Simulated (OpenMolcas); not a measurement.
**[C2H4]+ (SMILES [CH2][CH2+]): levels of theory compared**

Wanted: a comparison of 6 runs (UHF/ANO-L-MB, UHF/def2-SVP, U-r2SCAN/3-21G, UB3LYP/6-31G*, UPBE/cc-pVDZ, UPBE0/def2-SVP) of [C2H4]+. 

Program for the calculation: OpenMolcas 26.06.

1 further run of the same task is left out (set aside as unsound or not needed).

**1. Starting point**

[C2H4]+: 6 atoms, total charge +1, spin state doublet. SMILES: `[CH2][CH2+]`. The shape is that of a GFN2-xTB optimisation. This is one conformer, not always the lowest.

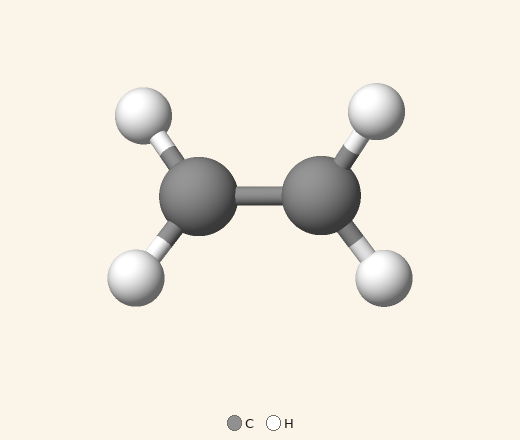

Viewed from a chosen angle; carbon grey, hydrogen white.

**2. The charge distribution at UHF/ANO-L-MB (RICD fitting, PCM methanol) (run 1)**

struct.xyz reads:

```xyz
6

C     -0.161720    -0.630520    -0.058830
C      0.161070     0.630500     0.058990
H     -1.053630    -1.096470     0.377870
H      0.421130    -1.380370    -0.609050
H      0.716390     1.210870    -0.688350
H     -0.083230     1.265990     0.919370
```

mol.inp reads:

```
&gateway
  coord=struct.xyz
  basis=ANO-L-MB
  group=NoSym
  ricd
  rf-input
  PCM-Model
  Solvent=methanol
  End of RF-Input

&seward

&scf
  uhf
  charge=1
  spin=2
  thresholds=1e-11 1e-08 1e-08 1e-06
  prorbitals=1 2
```

Command:

```
$ export MOLCAS_MEM=1860
$ pymolcas mol.inp > mol.log
```

Log:

```text
--- Start Module: gateway ---
[...]
--- Stop Module: gateway /rc=_RC_ALL_IS_WELL_ ---
--- Start Module: seward ---
[...]
      Basis functions           14
--- Stop Module: seward /rc=_RC_ALL_IS_WELL_ ---
--- Start Module: scf ---
[...]
       Convergence after  19 Iterations
[...]
::    Total SCF energy                                -77.4910377301
[...]
      Total spin, S                                     0.5055239643
[...]
      Total electronic charge=   15.000000
      Total            charge=    1.000000
[...]
      Dipole Moment (debye):
      Origin of the operator (angstrom)=   -0.0003   -0.0000    0.0001
                   X=  2.8732E-03               Y= -3.4569E-03               Z= -3.0726E-03           Total=  5.4448E-03
      Center of Charge (angstrom)
[...]
--- Stop Module: scf /rc=_RC_ALL_IS_WELL_ ---
[...]
```

It took 4.2 s on 1 thread of Arm Neoverse V1, shared host; peak memory 0.2 GiB.

Atomic charges (e):

| atom | Mulliken | program's own |
| --- | --- | --- |
| C1 | -0.296 | -0.037 |
| C2 | -0.296 | -0.037 |
| H3 | +0.398 | +0.269 |
| H4 | +0.398 | +0.269 |
| H5 | +0.398 | +0.269 |
| H6 | +0.398 | +0.268 |

**3. Energy and gradient at UHF/def2-SVP (run 2)**

mol.input reads:

```
>>> EXPORT MOLCAS_PRINT=2

&GATEWAY
 BasLib=$CurrDir
 Coord
 6
 angstrom
 C       -0.161720      -0.630520      -0.058830
 C        0.161070       0.630500       0.058990
 H       -1.053630      -1.096470       0.377870
 H        0.421130      -1.380370      -0.609050
 H        0.716390       1.210870      -0.688350
 H       -0.083230       1.265990       0.919370
 Basis=def2-SVP
 Group=NoSym

&SEWARD

&SCF
 UHF
 Charge=1
 Spin=2
 Thresholds=1e-10 1e-07 1e-07 1e-05
 PrOrbitals=1 2

&ALASKA
```

The basis set def2-SVP is read from a file made from the Basis Set Exchange's data (not shown).

Command:

```
$ export MOLCAS_MEM=1860
$ pymolcas mol.input > mol.log
```

Log:

```text
--- Start Module: gateway ---
[...]
--- Stop Module: gateway /rc=_RC_ALL_IS_WELL_ ---
[...]
      Basis functions           48
[...]
--- Start Module: scf ---
[...]
       Convergence after  17 Iterations
[...]
::    Total SCF energy                                -77.6391591141
[...]
      Total spin, S                                     0.5058113935
[...]
      Total electronic charge=   15.000000
      Total            charge=    1.000000
[...]
      Dipole Moment (debye):
      Origin of the operator (angstrom)=   -0.0003   -0.0000    0.0001
                   X=  1.2026E-03               Y=  5.1153E-05               Z= -3.5128E-04           Total=  1.2539E-03
      Center of Charge (angstrom)
[...]
--- Stop Module: scf /rc=_RC_ALL_IS_WELL_ ---
[...]
--- Start Module: alaska ---
[...]
 *              Molecular gradients               *
 **************************************************
  Irreducible representation: a
 ------------------------------------------------------------------------------------------
                              X                       Y                       Z
 ------------------------------------------------------------------------------------------
  C1                2.87737607556677E-02    1.14328145635385E-01    1.08408475285803E-02
  C2               -2.91383261322240E-02   -1.14250383742358E-01   -1.06461831087599E-02
  H3               -2.85631654688911E-03   -1.07554191730241E-02   -3.86726679893923E-03
  H4               -2.44123222515058E-03   -1.15451044752835E-02    1.62017573296480E-03
  H5                8.15538953333750E-05    1.17831134417854E-02    1.19076441301513E-03
  H6                5.58056025326203E-03    1.04396483134783E-02    8.61662233131888E-04
 ------------------------------------------------------------------------------------------
[...]
```

Run time: 2.8 s. Hardware: 1 thread of Arm Neoverse V1, shared host; peak memory 0.38 GiB.

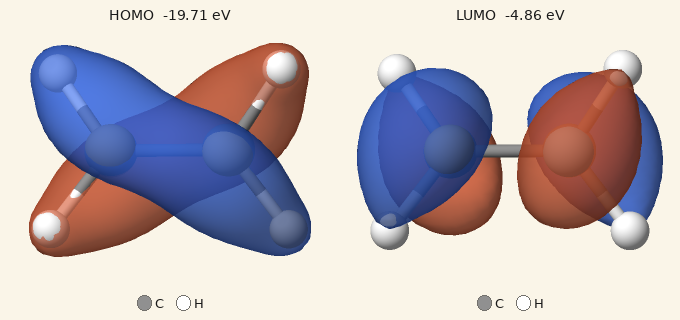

Frontier orbitals of this run (spin up), surfaces at ±0.2 Å^-3/2.

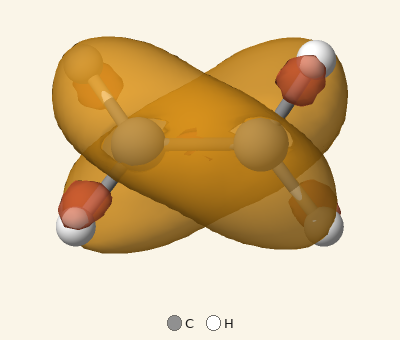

Spin density, surfaces at ±0.03 e/Å³.

Runs 3 to 5 aren't shown in full; the table further down has their settings and results.

**4. Energy and gradient at UPBE0/def2-SVP (run 6)**

job.input reads:

```
&GATEWAY
  BasLib = $CurrDir
  Coord
  6
  bohr
  C     -0.30560651    -1.19151012    -0.11117259
  C      0.30437819     1.19147232     0.11147494
  H     -1.99107214    -2.07202800     0.71407081
  H      0.79582036    -2.60852125    -1.15093770
  H      1.35378090     2.28821267    -1.30079298
  H     -0.15728191     2.39237438     1.73735751
  Basis = def2-SVP
  Group = NoSym

&SEWARD
  GridInput
  Grid=UltraFine
  End of Grid

&SCF
  UHF
  Charge = 1
  Spin = 2
  KSDFT = PBE0
  Thresholds = 1e-10 1e-07 1e-07 1e-05
  PrOrbitals = 1

&ALASKA
```

The basis set def2-SVP is read from a file made from the Basis Set Exchange's data (not shown).

Command:

```
$ export MOLCAS_MEM=1860
$ pymolcas job.input > job.log
```

Log:

```text
--- Start Module: gateway ---
[...]
--- Stop Module: gateway /rc=_RC_ALL_IS_WELL_ ---
[...]
      Basis functions           48
[...]
--- Start Module: scf ---
[...]
       Convergence after  15 Iterations
[...]
::    Total KS-DFT energy                             -78.0405013878
[...]
      Total spin, S                                     0.5028899883
[...]
      Total electronic charge=   15.000000
      Total            charge=    1.000000
[...]
      Dipole Moment (debye):
      Origin of the operator (angstrom)=   -0.0003   -0.0000    0.0001
                   X=  1.4498E-03               Y=  3.5121E-05               Z= -5.1305E-04           Total=  1.5383E-03
      Center of Charge (angstrom)
[...]
--- Stop Module: scf /rc=_RC_ALL_IS_WELL_ ---
[...]
--- Start Module: alaska ---
[...]
 *              Molecular gradients               *
 **************************************************
  Irreducible representation: a
 ------------------------------------------------------------------------------------------
                              X                       Y                       Z
 ------------------------------------------------------------------------------------------
  C1                2.05718178861256E-02    8.19995585086888E-02    7.81144968477882E-03
  C2               -2.08854652522463E-02   -8.19116231892822E-02   -7.62671699879597E-03
  H3                8.05528645511044E-03   -4.33660586238505E-03   -3.22711560379885E-03
  H4               -8.99318675957561E-03   -7.18652734506442E-04    2.59100382600574E-03
  H5               -1.34734235147227E-03    2.12899878084039E-03    9.29641080180765E-03
  H6                2.59889002204838E-03    2.83832449664922E-03   -8.84503170999373E-03
 ------------------------------------------------------------------------------------------
[...]
```

Wall time 19 s (1 thread of Arm Neoverse V1, shared host); peak memory 0.38 GiB.

**5. Overview of the runs**

| run | level | integral approximation | task | energy (Eh) | HOMO energy (eV) | LUMO energy (eV) | ⟨S²⟩ | wall time |
| --- | --- | --- | --- | --- | --- | --- | --- | --- |
| 1 | UHF/ANO-L-MB (RICD fitting, PCM methanol) | RICD | properties | -77.491038 | -16.81 | -5.31 | 0.761 | 4.2 s |
| 2 | UHF/def2-SVP | none | gradient | -77.639159 | -19.71 | -7.45 | 0.762 | 2.8 s |
| 3 | U-r2SCAN/3-21G | none | gradient | -77.716287 | -15.69 | -13.54 | 0.756 | 15 s |
| 4 | UB3LYP/6-31G* (spherical functions) | none | gradient | -78.205219 | -16.21 | -12.78 | 0.754 | 16 s |
| 5 | UPBE/cc-pVDZ | none | gradient | -78.086942 | -15.19 | -13.76 | 0.753 | 21 s |
| 6 | UPBE0/def2-SVP | none | gradient | -78.040501 | -16.63 | -12.51 | 0.756 | 19 s |

**6. What came out**

| quantity | value |
| --- | --- |
| run 6: total energy | -78.04050 Eh |
| run 6: HOMO energy (highest over α and β) | -16.63 eV |
| run 6: LUMO energy (lowest over α and β) | -12.51 eV |
| run 6: ⟨S²⟩ | 0.756 |
| run 6: largest force on an atom | 4.366 eV/Å |

Totals of different functionals can't be ranked against each other. In run 1 the basis is minimal, so the values are rough. All runs together took 79 s, the longest 21 s.
